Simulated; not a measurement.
# KHfO2: from a guess to a relaxed structure, part 2 of 4

Where does this trial cell of KHfO2 go when cell and atoms are let free?

DFT PBE, scalar-relativistic, plane waves, PAW.

### Step 3. Rough relaxation on the coarse mesh

input.yaml

```yaml
crystal:
  lattice:
    - [4.19588538, 0.0, 0.0]
    - [-2.09794269, 3.63374333, 0.0]
    - [0.0, 0.0, 5.57664227]
  atoms:
    - { symbol: K, position: [0.0, 0.0, 0.5] }
    - { symbol: Hf, position: [0.0, 0.0, 0.0] }
    - { symbol: O, position: [0.66666667, 0.33333333, 0.5] }
    - { symbol: O, position: [0.33333333, 0.66666667, 0.0] }
basis:
  ecutwfc: 420
kpoints:
  mp_grid: { grid: [6, 6, 4] }
hamiltonian:
  xc: pbe
scf:
  occupations: { method: gaussian, width: 0.1 }
  lower_state_search: "off"
output:
  forces: true
  stress: true
  eigenvalues: true
relax:
  adjacent_minimum: "off"
  f_tol: 0.04
  max_steps: 70
  cell: { stress_tol: 0.4 }
```

Started as:

```
$ dft run input.yaml --threads 1 --pin off --max-ram 2560MiB --backend cpu --events-out ev --progress --plain --runs-dir out
```

The log of the run:

```text
Warning: RAYON_NUM_THREADS=1 ignored (pool sized by the plan → 1); use --threads N
Engine: dft, x86_64-unknown-linux-gnu
Pseudopotentials: kind: paw
Pseudopotential: K, paw, valence charge 9, recommended cutoff 420 eV (normal), K.paw
Pseudopotential: Hf, paw, valence charge 26, recommended cutoff 420 eV (normal), Hf.paw
Pseudopotential: O, paw, valence charge 6, recommended cutoff 420 eV (normal), O.paw
Functional definition: PBE
  parameter kappa = 0.804
  parameter beta = 0.06672455060314922
  exchange = pbe_x(kappa = kappa, mu = beta*pi^2/3)
  correlation = pbe_c(beta = beta)
Crystal: 4 atoms, lattice volume = 85.026 Å³
Basis set: ecut = 420 eV, 1645 PW (Γ), exchange–correlation on 60×60×80 points (8 copies of the dense FFT grid, shifted against one another)
Bands: 29, of which v1, the nominal top of the filled ones, is band 24 counted from 1 (23 counted from 0)
Symmetry: 12 space group operations
Space group: P-6m2 (ITA 187), of the structure as read, at distance tolerance 4.4e-5 Å
k-points: 21 of 144 (time reversal used)
Non-local potential: K, projectors of the file, l = 0: 3, l = 1: 2, l = 2: 2
Non-local potential: Hf, projectors of the file, l = 0: 3, l = 1: 2, l = 2: 2, l = 3: 3
Non-local potential: O, projectors of the file, l = 0: 2, l = 1: 2, l = 2: 1
PAW form: soft (Blöchl's): semilocal exchange-correlation on the pseudo side does not see the compensation charge
PAW one-centre angular grid: K, 110 points (default); XC on 64 Gauss nodes
PAW one-centre angular grid: Hf, 590 points (default); XC on 64 Gauss nodes
PAW one-centre angular grid: O, 110 points (default); XC on 64 Gauss nodes
Initial density: superposition of atomic densities (neutral atoms: chi_scale 0, normalization atom), corrected by the library's trained network
Initial wavefunctions: pseudopotential atomic-orbital guess
Functional: x = pbe(κ = 0.804, μ = 0.2195149727645171), c = pbe(β = 0.06672455060314922)
SCF iter   1: F=—  HF=-18389.921884 eV  |F-HF|=—  |Δ(HF+E_count)|=         —  Δρ=1.49e-2  dr2=1.67e-1  ethr=1.77e-3  ⟨swp⟩=5.4  Hψ=2361  notcnv=0
preconditioner: auto → LDOS  [metal: Δε(μ)=0.023 eV  Ē_g=11.620 eV  σ=0.100 eV  W_gap=0.13  n_scr=22 (ndim 8)  ℏωp=24.5 eV  f_vac=0.090  D(μ)=5.39/eV (n_scr^D=54)  β→1.0]
SCF iter   2: F=—  HF=-18389.906412 eV  |F-HF|=—  |Δ(HF+E_count)|=   1.55e-2  Δρ=4.31e-3  dr2=9.61e-3  ethr=3.55e-4  ⟨swp⟩=1.5  Hψ=793  notcnv=0
SCF iter   3: F=—  HF=-18389.908303 eV  |F-HF|=—  |Δ(HF+E_count)|=   1.89e-3  Δρ=1.90e-3  dr2=2.07e-3  ethr=2.04e-5  ⟨swp⟩=2.8  Hψ=1043  notcnv=0
SCF iter   4: F=—  HF=-18389.908191 eV  |F-HF|=—  |Δ(HF+E_count)|=   1.12e-4  Δρ=1.38e-3  dr2=1.38e-3  ethr=4.40e-6  ⟨swp⟩=2.1  Hψ=1037  notcnv=0
SCF iter   5: F=—  HF=-18389.908836 eV  |F-HF|=—  |Δ(HF+E_count)|=   6.44e-4  Δρ=8.20e-4  dr2=3.65e-4  ethr=2.93e-6  ⟨swp⟩=2.0  Hψ=891  notcnv=0
SCF iter   6: F=—  HF=-18389.909265 eV  |F-HF|=—  |Δ(HF+E_count)|=   4.29e-4  Δρ=4.29e-4  dr2=9.88e-5  ethr=7.76e-7  ⟨swp⟩=2.0  Hψ=1050  notcnv=0
SCF iter   7: F=—  HF=-18389.909239 eV  |F-HF|=—  |Δ(HF+E_count)|=   2.53e-5  Δρ=1.62e-4  dr2=2.40e-5  ethr=2.10e-7  ⟨swp⟩=2.0  Hψ=1059  notcnv=0
SCF iter   8: F=—  HF=-18389.909249 eV  |F-HF|=—  |Δ(HF+E_count)|=   9.91e-6  Δρ=7.71e-5  dr2=1.10e-5  ethr=5.11e-8  ⟨swp⟩=2.0  Hψ=737  notcnv=0
SCF iter   9: F=—  HF=-18389.909248 eV  |F-HF|=—  |Δ(HF+E_count)|=   7.50e-7  Δρ=3.39e-5  dr2=1.38e-6  ethr=2.35e-8  ⟨swp⟩=1.7  Hψ=714  notcnv=0
SCF iter  10: F=—  HF=-18389.909248 eV  |F-HF|=—  |Δ(HF+E_count)|=   5.79e-8  Δρ=1.57e-5  dr2=2.34e-7  ethr=2.93e-9  ⟨swp⟩=2.0  Hψ=1076  notcnv=0
SCF iter  11: F=-18389.909249 eV  HF=-18389.909249 eV  |F-HF|=4.65e-8  |Δ(HF+E_count)|=   1.95e-7  Δρ=6.61e-6  dr2=2.36e-8  ethr=2.13e-10  ⟨swp⟩=5.2  Hψ=2374  notcnv=0
SCF 1 converged in 11 iterations: F = -18389.909249 eV  dr2 = 2.36e-8
relax step   1: F+E_penalty+E_count = -18389.90924859 eV  Δ(F+E_penalty+E_count) = +0.000e0 eV  max|allowed force component| = 9.483e-17 eV/Å  Δτ_max = 0.0000 Å  P = -10.679 GPa  Ω = 85.026 Å³  (11 SCF iters, dr2 threshold 1.00e-7 eV, accepted)
Crystal: 4 atoms, lattice volume = 78.741 Å³
Basis set: ecut = 420 eV, 1543 PW (Γ), exchange–correlation on 60×60×80 points (8 copies of the dense FFT grid, shifted against one another)
Initial density: handed on by an earlier stage of this run
Initial wavefunctions: those handed on with the density
iter 1 solved again at ethr=2.70e-4 eV; its pass at ethr=3.10e-3 eV (dr2=1.27e-1 eV) is discarded
SCF iter   1: F=—  HF=-18390.877608 eV  |F-HF|=—  |Δ(HF+E_count)|=         —  Δρ=1.08e-2  dr2=1.26e-1  ethr=2.70e-4  ⟨swp⟩=1.2  Hψ=3619  notcnv=0
preconditioner: auto → LDOS  [metal: Δε(μ)=0.043 eV  Ē_g=11.959 eV  σ=0.100 eV  W_gap=0.23  n_scr=22 (ndim 8)  ℏωp=25.5 eV  f_vac=0.064  D(μ)=5.22/eV (n_scr^D=54)  β→1.0]
SCF iter   2: F=—  HF=-18390.855327 eV  |F-HF|=—  |Δ(HF+E_count)|=   2.23e-2  Δρ=5.46e-3  dr2=1.76e-2  ethr=2.68e-4  ⟨swp⟩=2.2  Hψ=1097  notcnv=0
SCF iter   3: F=—  HF=-18390.860879 eV  |F-HF|=—  |Δ(HF+E_count)|=   5.55e-3  Δρ=1.83e-3  dr2=3.43e-3  ethr=3.74e-5  ⟨swp⟩=2.0  Hψ=1098  notcnv=0
SCF iter   4: F=—  HF=-18390.860238 eV  |F-HF|=—  |Δ(HF+E_count)|=   6.41e-4  Δρ=1.15e-3  dr2=8.61e-4  ethr=7.29e-6  ⟨swp⟩=2.0  Hψ=920  notcnv=0
SCF iter   5: F=—  HF=-18390.860935 eV  |F-HF|=—  |Δ(HF+E_count)|=   6.97e-4  Δρ=5.89e-4  dr2=2.36e-4  ethr=1.83e-6  ⟨swp⟩=2.2  Hψ=983  notcnv=0
SCF iter   6: F=—  HF=-18390.861020 eV  |F-HF|=—  |Δ(HF+E_count)|=   8.52e-5  Δρ=3.18e-4  dr2=1.07e-4  ethr=5.03e-7  ⟨swp⟩=2.0  Hψ=1036  notcnv=0
SCF iter   7: F=—  HF=-18390.861070 eV  |F-HF|=—  |Δ(HF+E_count)|=   4.99e-5  Δρ=1.64e-4  dr2=1.97e-5  ethr=2.27e-7  ⟨swp⟩=2.0  Hψ=877  notcnv=0
SCF iter   8: F=—  HF=-18390.861076 eV  |F-HF|=—  |Δ(HF+E_count)|=   6.12e-6  Δρ=9.49e-5  dr2=8.80e-6  ethr=4.20e-8  ⟨swp⟩=2.0  Hψ=1065  notcnv=0
SCF iter   9: F=—  HF=-18390.861077 eV  |F-HF|=—  |Δ(HF+E_count)|=   5.59e-7  Δρ=1.99e-5  dr2=4.07e-7  ethr=1.87e-8  ⟨swp⟩=2.0  Hψ=812  notcnv=0
SCF iter  10: F=-18390.861077 eV  HF=-18390.861077 eV  |F-HF|=1.21e-7  |Δ(HF+E_count)|=   4.58e-8  Δρ=1.06e-5  dr2=1.59e-7  ethr=8.51e-10  ⟨swp⟩=5.5  Hψ=2639  notcnv=0
SCF 2 converged in 10 iterations: F = -18390.861077 eV  dr2 = 1.59e-7
relax step   2: F+E_penalty+E_count = -18390.86107664 eV  Δ(F+E_penalty+E_count) = -9.518e-1 eV  max|allowed force component| = 2.197e-16 eV/Å  Δτ_max = 0.0000 Å  P = -6.620 GPa  Ω = 78.741 Å³  energy of the carried Pulay correction = +1.225e-2 eV  (10 SCF iters, dr2 threshold 4.00e-7 eV, accepted)
Crystal: 4 atoms, lattice volume = 72.572 Å³
Basis set: ecut = 420 eV, 1423 PW (Γ), exchange–correlation on 60×60×80 points (8 copies of the dense FFT grid, shifted against one another)
iter 1 solved again at ethr=1.37e-3 eV; its pass at ethr=3.10e-3 eV (dr2=6.42e-1 eV) is discarded
SCF iter   1: F=—  HF=-18391.346112 eV  |F-HF|=—  |Δ(HF+E_count)|=         —  Δρ=2.16e-2  dr2=6.42e-1  ethr=1.37e-3  ⟨swp⟩=1.7  Hψ=3629  notcnv=0
preconditioner: auto → LDOS  [metal: Δε(μ)=0.025 eV  Ē_g=12.330 eV  σ=0.100 eV  W_gap=0.14  n_scr=22 (ndim 8)  ℏωp=26.5 eV  f_vac=0.060  D(μ)=7.01/eV (n_scr^D=96)  β→1.0]
SCF iter   2: F=—  HF=-18391.300573 eV  |F-HF|=—  |Δ(HF+E_count)|=   4.55e-2  Δρ=7.20e-3  dr2=2.98e-2  ethr=1.37e-3  ⟨swp⟩=2.3  Hψ=797  notcnv=0
SCF iter   3: F=—  HF=-18391.308395 eV  |F-HF|=—  |Δ(HF+E_count)|=   7.82e-3  Δρ=5.00e-3  dr2=3.91e-2  ethr=6.34e-5  ⟨swp⟩=2.0  Hψ=1354  notcnv=0  defer=9
SCF iter   4: F=—  HF=-18391.305678 eV  |F-HF|=—  |Δ(HF+E_count)|=   2.72e-3  Δρ=1.11e-3  dr2=5.42e-4  ethr=6.34e-5  ⟨swp⟩=2.0  Hψ=825  notcnv=0  defer=11
SCF iter   5: F=—  HF=-18391.305818 eV  |F-HF|=—  |Δ(HF+E_count)|=   1.40e-4  Δρ=6.66e-4  dr2=2.12e-4  ethr=1.15e-6  ⟨swp⟩=2.5  Hψ=1175  notcnv=0  defer=11
SCF iter   6: F=—  HF=-18391.306034 eV  |F-HF|=—  |Δ(HF+E_count)|=   2.15e-4  Δρ=2.65e-4  dr2=3.01e-5  ethr=4.51e-7  ⟨swp⟩=2.0  Hψ=1060  notcnv=0  defer=11
SCF iter   7: F=—  HF=-18391.306082 eV  |F-HF|=—  |Δ(HF+E_count)|=   4.90e-5  Δρ=1.73e-4  dr2=2.42e-5  ethr=6.41e-8  ⟨swp⟩=2.0  Hψ=1069  notcnv=0  defer=11
SCF iter   8: F=—  HF=-18391.306087 eV  |F-HF|=—  |Δ(HF+E_count)|=   4.78e-6  Δρ=1.17e-4  dr2=1.11e-5  ethr=5.14e-8  ⟨swp⟩=2.2  Hψ=1065  notcnv=0  defer=11
SCF iter   9: F=—  HF=-18391.306089 eV  |F-HF|=—  |Δ(HF+E_count)|=   1.94e-6  Δρ=3.45e-5  dr2=9.28e-7  ethr=2.37e-8  ⟨swp⟩=2.8  Hψ=1089  notcnv=0  defer=11
SCF iter  10: F=-18391.306089 eV  HF=-18391.306089 eV  |F-HF|=1.89e-7  |Δ(HF+E_count)|=   3.96e-9  Δρ=1.63e-5  dr2=2.60e-7  ethr=8.51e-10  ⟨swp⟩=8.7  Hψ=3368  notcnv=0
SCF 3 converged in 10 iterations: F = -18391.306089 eV  dr2 = 2.60e-7
relax step   3: F+E_penalty+E_count = -18391.30608902 eV  Δ(F+E_penalty+E_count) = -4.450e-1 eV  max|allowed force component| = 2.567e-16 eV/Å  Δτ_max = 0.0000 Å  P = +1.200 GPa  Ω = 72.572 Å³  energy of the carried Pulay correction = +2.520e-2 eV  (10 SCF iters, dr2 threshold 4.00e-7 eV, accepted)
[... from here on, the SCF cycles and remarks between the steps are left out ...]
relax step   4: F+E_penalty+E_count = -18391.39315331 eV  Δ(F+E_penalty+E_count) = -8.706e-2 eV  max|allowed force component| = 2.070e-16 eV/Å  Δτ_max = 0.0000 Å  P = +0.936 GPa  Ω = 75.224 Å³  energy of the carried Pulay correction = +1.989e-2 eV  (11 SCF iters, dr2 threshold 4.00e-7 eV, accepted)
relax step   5: F+E_penalty+E_count = -18391.42118695 eV  Δ(F+E_penalty+E_count) = -2.803e-2 eV  max|allowed force component| = 2.024e-16 eV/Å  Δτ_max = 0.0000 Å  P = -0.083 GPa  Ω = 78.379 Å³  energy of the carried Pulay correction = +1.376e-2 eV  (10 SCF iters, dr2 threshold 4.00e-7 eV, accepted)
relax step   6: F+E_penalty+E_count = -18391.46086352 eV  Δ(F+E_penalty+E_count) = -3.968e-2 eV  max|allowed force component| = 2.139e-16 eV/Å  Δτ_max = 0.0000 Å  P = +0.459 GPa  Ω = 78.379 Å³  stress off target by 2.08e0 GPa  SCF on the basis re-selected at this cell (its energy is not comparable with the rows above)  (9 SCF iters)
relax step   7: F+E_penalty+E_count = -18391.48103210 eV  Δ(F+E_penalty+E_count) = -2.017e-2 eV  max|allowed force component| = 2.012e-16 eV/Å  Δτ_max = 0.0000 Å  P = +0.454 GPa  Ω = 80.416 Å³  energy of the carried Pulay correction = -3.843e-3 eV  (9 SCF iters, dr2 threshold 4.00e-7 eV, accepted)
relax step   8: F+E_penalty+E_count = -18391.48165043 eV  Δ(F+E_penalty+E_count) = -6.183e-4 eV  max|allowed force component| = 2.825e-16 eV/Å  Δτ_max = 0.0000 Å  P = -0.347 GPa  Ω = 83.818 Å³  energy of the carried Pulay correction = -1.012e-2 eV  (9 SCF iters, dr2 threshold 4.00e-7 eV, accepted)
relax step   9: F+E_penalty+E_count = -18391.50477265 eV  Δ(F+E_penalty+E_count) = -2.312e-2 eV  max|allowed force component| = 2.830e-16 eV/Å  Δτ_max = 0.0000 Å  P = +0.050 GPa  Ω = 83.818 Å³  stress off target by 5.90e-1 GPa  SCF on the basis re-selected at this cell (its energy is not comparable with the rows above)  (9 SCF iters)
relax step  10: F+E_penalty+E_count = -18391.50761742 eV  Δ(F+E_penalty+E_count) = -2.845e-3 eV  max|allowed force component| = 2.033e-16 eV/Å  Δτ_max = 0.0000 Å  P = +0.083 GPa  Ω = 85.414 Å³  energy of the carried Pulay correction = -3.157e-3 eV  (9 SCF iters, dr2 threshold 4.00e-7 eV, accepted)
relax step  11: F+E_penalty+E_count = -18391.50373986 eV  Δ(F+E_penalty+E_count) = +3.878e-3 eV  max|allowed force component| = 5.355e-16 eV/Å  Δτ_max = 0.0000 Å  P = -0.026 GPa  Ω = 88.261 Å³  energy of the carried Pulay correction = -1.006e-2 eV  (13 SCF iters, accepted)
Basis set: ecut = 420 eV, 1753 PW (Γ), exchange–correlation on 50×50×100 points (8 copies of the dense FFT grid, shifted against one another)
iter 1 solved again at ethr=3.03e-7 eV; its pass at ethr=3.10e-3 eV (dr2=1.43e-4 eV) is discarded
SCF iter   1: F=—  HF=-18391.518749 eV  |F-HF|=—  |Δ(HF+E_count)|=         —  Δρ=5.50e-4  dr2=4.30e-5  ethr=3.03e-7  ⟨swp⟩=3.0  Hψ=3931  notcnv=0
preconditioner: auto → LDOS  [metal: Δε(μ)=0.054 eV  Ē_g=12.122 eV  σ=0.100 eV  W_gap=0.29  n_scr=22 (ndim 8)  ℏωp=24.0 eV  f_vac=0.146  D(μ)=5.86/eV (n_scr^D=56)  β→1.0]
SCF iter   2: F=—  HF=-18391.519322 eV  |F-HF|=—  |Δ(HF+E_count)|=   5.72e-4  Δρ=2.36e-4  dr2=6.53e-5  ethr=9.15e-8  ⟨swp⟩=2.0  Hψ=1004  notcnv=0
SCF iter   3: F=—  HF=-18391.519317 eV  |F-HF|=—  |Δ(HF+E_count)|=   4.67e-6  Δρ=5.06e-5  dr2=2.96e-6  ethr=9.15e-8  ⟨swp⟩=2.0  Hψ=900  notcnv=0
SCF iter   4: F=—  HF=-18391.519318 eV  |F-HF|=—  |Δ(HF+E_count)|=   1.43e-6  Δρ=4.26e-5  dr2=2.79e-6  ethr=6.30e-9  ⟨swp⟩=2.0  Hψ=1083  notcnv=0
SCF iter   5: F=—  HF=-18391.519318 eV  |F-HF|=—  |Δ(HF+E_count)|=   7.42e-7  Δρ=1.28e-5  dr2=1.01e-7  ethr=5.93e-9  ⟨swp⟩=2.0  Hψ=1049  notcnv=0
SCF iter   6: F=—  HF=-18391.519318 eV  |F-HF|=—  |Δ(HF+E_count)|=   4.88e-8  Δρ=2.58e-6  dr2=1.17e-8  ethr=2.15e-10  ⟨swp⟩=2.0  Hψ=1076  notcnv=0
SCF iter   7: F=-18391.519318 eV  HF=-18391.519318 eV  |F-HF|=1.77e-9  |Δ(HF+E_count)|=   1.21e-9  Δρ=1.64e-6  dr2=2.30e-9  ethr=5.45e-12  ⟨swp⟩=4.0  Hψ=1967  notcnv=0
SCF 12 converged in 7 iterations: F = -18391.519318 eV  dr2 = 2.30e-9
relax step  12: F+E_penalty+E_count = -18391.51931750 eV  Δ(F+E_penalty+E_count) = -1.558e-2 eV  max|allowed force component| = 5.378e-16 eV/Å  Δτ_max = 0.0000 Å  P = +0.080 GPa  Ω = 88.261 Å³  stress off target by 3.06e-1 GPa  SCF on the basis re-selected at this cell (its energy is not comparable with the rows above)  (7 SCF iters)
basis re-selected at this cell: Δ(F+E_penalty+E_count) = -1.558e-2 eV, ΔP = +0.106 GPa vs the last step (what re-selecting the basis moved, of the pressure what is left beyond the Pulay correction that the steps carried, after the strain that the cell walked since its last selection, with what the two solves' SCF thresholds leave and, on support functions, any second-order correction that the steps lacked; it is no measure of the basis error at this ecutwfc). The dense FFT grid was sized anew with the basis: this SCF ran on 25×25×50 points, the steps before it on 27×27×48, so part of this shift can come from that change (see relax.cell in the input reference). This SCF's stress stands 3.06e-1 GPa from its target on what of the cell is left free (relax.cell.stress_tol is 4.00e-1 GPa) and its largest allowed force component is 5.38e-16 eV/Å (relax.f_tol is 4.00e-2 eV/Å): within both
SCF converged after 7 iterations
Free energy (F): -18391.519318 eV
Harris-Foulkes:  -18391.519318 eV  (|F-HF|=1.77e-9)
Internal energy: -18391.490027 eV  (E = F + TS)
E sigma→0 (E₀):  -18391.504672 eV
Entropy (-TS):   -0.029291 eV (-7.323 meV/atom)
Fermi energy:    6.925777 eV
--- Per-component energies (eV) ---
  E_band       = -428.375643
  E_kinetic    = 1021.297637
  E_local      = -9368.875789  (includes V_loc(G=0)·N_el)
  E_nonlocal   = -1134.531418
  E_hartree    = 4170.144702
  E_xc         = -579.219213
  E_vxc        = -614.572207  (∫ρ·V_xc dr)
  E_paw        = -8022.822847  (= ΣΔE_a)
  E_vpaw       = 1328.014402  (= ΣTr[D̂ρ^β])
  E_aug_tail   = 0.004753  (compensation charges beyond the density's cutoff)
  E_ewald      = -4477.487852
  E_smearing   = -0.029291  (= −TS)
  E_closure    = 0.000000  (closes the sum)
  Σ components = -18391.519318   (vs F -18391.519318, Δ=0.00e0)
--- Forces (eV/Å), atoms counted from 1 ---
  atom   1  K     -0.00000000    -0.00000000    -0.00000000
  atom   2  Hf     0.00000000     0.00000000     0.00000000
  atom   3  O      0.00000000     0.00000000     0.00000000
  atom   4  O     -0.00000000    -0.00000000    -0.00000000
  max |Σ_I F_I| component: 2.27e-16 eV/Å
--- Stress (GPa, compression-positive) ---
       -0.033049       0.000000      -0.000000
        0.000000      -0.033049       0.000000
       -0.000000       0.000000       0.306316
  P = ⅓ Tr σ = 0.0801 GPa (0.801 kbar)
--- Band table (eV; the first three rows and the last of 21) ---
  k-point 0: bands = ["-57.0965", "-25.7317", "-25.6259", "-25.6259", "-20.6746", "-13.3067", "-8.5138", "-7.0768", "-7.0743", "-7.0743", "-7.0574", "-7.0574", "-6.9443", "-6.9139", "-4.4309", "-4.1223", "-4.1223", "0.1514", "0.1514", "1.9415", "5.1920", "5.8805", "5.8805", "6.0026", "7.7916", "8.4730", "8.4730", "10.3919", "11.7780"]
  k-point 1: bands = ["-57.0965", "-25.7318", "-25.6258", "-25.6258", "-20.6745", "-13.3067", "-8.5139", "-7.0767", "-7.0743", "-7.0743", "-7.0574", "-7.0574", "-6.9443", "-6.9139", "-4.4353", "-4.1224", "-4.1224", "0.1517", "0.1517", "1.9329", "5.1111", "5.8805", "5.8805", "6.3325", "7.8207", "8.4795", "8.4795", "9.6686", "11.7756"]
  k-point 2: bands = ["-57.0965", "-25.7318", "-25.6258", "-25.6258", "-20.6743", "-13.3068", "-8.5139", "-7.0766", "-7.0742", "-7.0742", "-7.0574", "-7.0574", "-6.9443", "-6.9140", "-4.4397", "-4.1225", "-4.1225", "0.1516", "0.1516", "1.9244", "5.0562", "5.8802", "5.8802", "6.7165", "7.8836", "8.4860", "8.4860", "8.9610", "11.7730"]
  k-point 20: bands = ["-57.0912", "-25.8176", "-25.7188", "-25.7159", "-20.5192", "-12.6843", "-9.6521", "-7.0844", "-7.0661", "-7.0596", "-7.0547", "-7.0522", "-6.9916", "-6.9595", "-4.6865", "-4.2742", "-2.6823", "0.3386", "1.4332", "1.5698", "5.5297", "5.9040", "6.3801", "6.8569", "7.2016", "7.3752", "9.3201", "10.3106", "11.3961"]
--- Relaxed structure (9 steps of the walk, 9 accepted, 3 SCFs on fresh bases) ---
  F+E_penalty+E_count = -18391.51931750 eV   max|allowed force component| = 5.378e-16 eV/Å   (the final SCF, on the basis selected at the relaxed cell)
  cell:  # Å, volume = 88.2611 Å³
    - [3.7388471154742606, -5.074144041242141e-17, -5.206887838056528e-34]
    - [-1.8694235577371303, 3.23793658286688, 6.582235515275194e-34]
    - [-6.920339376535544e-34, 6.10618180282548e-34, 7.290603725074627]
  atoms:
    - { symbol: K, position: [-7.617259739418244e-33, -2.7648993421340867e-33, 0.5] }
    - { symbol: Hf, position: [7.255254364952235e-33, 2.4998930154119698e-33, -3.2944368572595385e-83] }
    - { symbol: O, position: [0.6666666666666666, 0.33333333333333326, 0.5] }
    - { symbol: O, position: [0.33333333333333326, 0.6666666666666665, 1.6036588260553174e-50] }
```

Wall time 83 s (1 thread of Intel Xeon Platinum 8259CL at 2.50GHz (Skylake/Cascade Lake), shared host); peak memory 0.42 GiB.

Step by step:

| step | energy from step 1 (eV/cell) | largest force component (eV/Å) | pressure (GPa) | volume (Å³) |
| --- | --- | --- | --- | --- |
| 1 | 0.0000 | 0.0000 | -10.68 | 85.03 |
| 2 | -0.9518 | 0.0000 | -6.62 | 78.74 |
| 3 | -1.3968 | 0.0000 | 1.20 | 72.57 |
| 4 | -1.4839 | 0.0000 | 0.94 | 75.22 |
| 5 | -1.5119 | 0.0000 | -0.08 | 78.38 |
| 6 | -1.5516 | 0.0000 | 0.46 | 78.38 |
| 7 | -1.5718 | 0.0000 | 0.45 | 80.42 |
| 8 | -1.5724 | 0.0000 | -0.35 | 83.82 |
| 9 | -1.5955 | 0.0000 | 0.05 | 83.82 |
| 10 | -1.5984 | 0.0000 | 0.08 | 85.41 |
| 11 | -1.5945 | 0.0000 | -0.03 | 88.26 |
| 12 | -1.6101 | 0.0000 | 0.08 | 88.26 |

Step 1 is the start. Steps 6, 9, 12 each repeat the geometry before them on a plane-wave basis chosen anew, so the energy can jump there without any move. The walk judges its steps with a correction for the finite basis (Pulay term) that this column leaves out, so accepted steps can climb here and lower ones be refused.

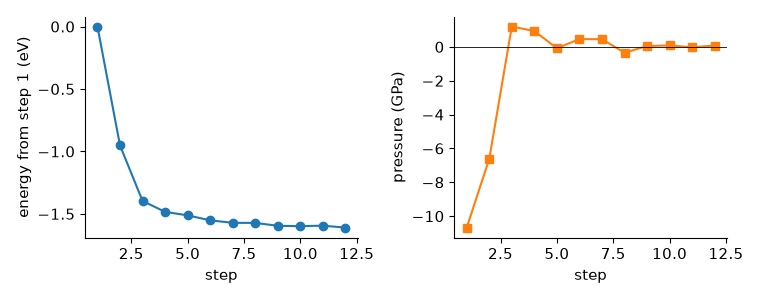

Energy and pressure along the relaxation.

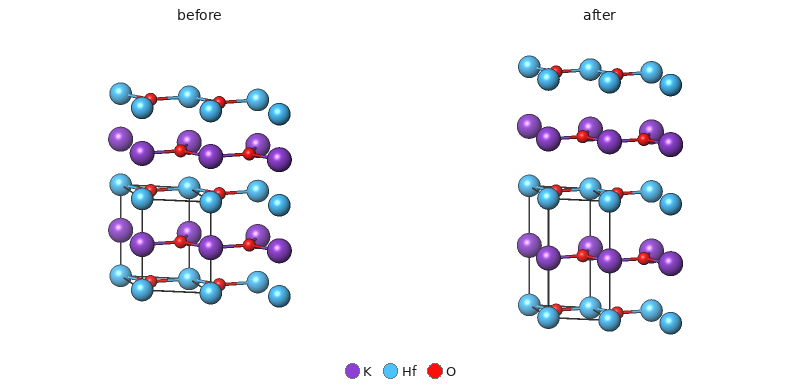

Before and after, at one scale.

|  | before | after | change |
| --- | --- | --- | --- |
| a (Å) | 4.196 | 3.739 | -10.9 % |
| b (Å) | 4.196 | 3.739 | -10.9 % |
| c (Å) | 5.577 | 7.291 | +30.7 % |
| volume (Å³/atom) | 21.26 | 22.07 | +3.8 % |
| shortest distance (Å) | 2.422 | 2.159 | -10.9 % |
| space group (0.01 Å) | P-6m2 | P-6m2 | same |

Forces and stress were held to the start's 12 operations: a distortion of lower symmetry was not tested.

(Continued in part 3 of 4.)
